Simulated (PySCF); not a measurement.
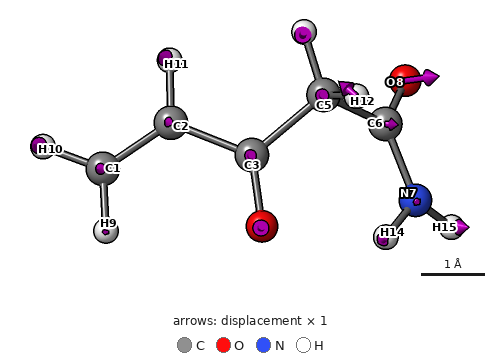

A relaxation of C5H7NO2. The starting structure is drawn; purple arrows show the displacements, at their true length. The two geometries are superimposed by the best rigid fit.

The picture is a ball-and-stick view, seen face on.

The start comes from GFN2-xTB.

Method: PBE0-D3(BJ)/def2-SVP geometry optimisation, gas phase (PySCF 2.14.0, density-fitted response routines). 

Describe the change and its energy.

After 12 geometry steps the energy has fallen by 1.84 kcal/mol. The largest force component goes from 0.58 to 0.022 eV/Å. The largest move after the best rigid fit is that of an O atom, 0.69 Å. By element the largest moves are O 0.69 Å, H 0.53 Å, C 0.28 Å, N 0.12 Å. Near-neighbour distances that change, for instance: C–H 1.078 → 1.094 Å, C–H 1.091 → 1.106 Å, C–C 1.474 → 1.487 Å, C–C 1.538 → 1.530 Å. Among the angles between lasting bonds that change: C–C–C 109.0° → 118.4°, H–C–H 110.1° → 106.3°, C–C–H 109.1° → 106.1°. Among other motions, groups turn about C–C by about 30°, C–C by about 20°. The run took of the order of 3 core-minutes on a shared host.
